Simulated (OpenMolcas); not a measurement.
## A ladder of methods for Si2H3OF (SMILES F[Si]O[SiH3])

Si2H3OF: 7 atoms, total charge 0, spin state singlet. SMILES: `F[Si]O[SiH3]`. Geometry: relaxed at PBE0-D4/def2-TZVP. This is one conformer, not always the lowest.

Each level gives the vertical energy of the triplet above the singlet (eV). The values are calculated.

```csv
level,kind,program,value (eV),CPU time (all runs)
SVWN5/def2-SVPD,LDA,OpenMolcas,3.31,75 s
BLYP/def2-SVPD,GGA,OpenMolcas,3.30,2.1 min
revPBE/def2-SVPD,GGA,OpenMolcas,3.04,2 min
r2SCAN/def2-SVPD,meta-GGA,OpenMolcas,2.82,2.6 min
B3LYP/def2-SVPD,global hybrid,OpenMolcas,3.24,1.7 min
BHLYP/def2-SVPD,global hybrid,OpenMolcas,3.15,1.7 min
M06-2X/def2-SVPD,hybrid meta-GGA,OpenMolcas,3.14,2.4 min
PBE0/def2-SVPD,global hybrid,OpenMolcas,3.01,1.8 min
```

The values span 2.82 to 3.31 eV. CPU times are rough (shared hosts).

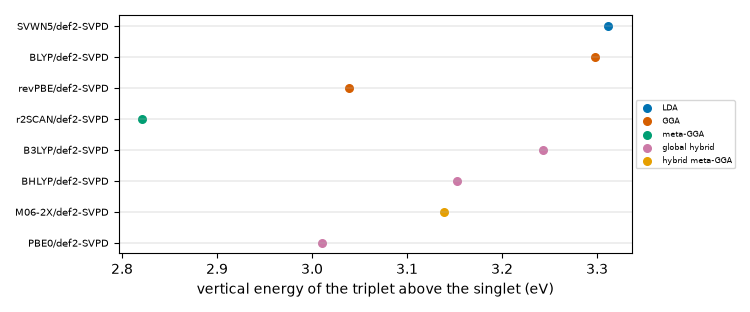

The values of the table, level by level.

Hardware for the timed runs behind this: one thread of Intel Xeon 6975P-C (Granite Rapids). The machines were shared with other jobs.
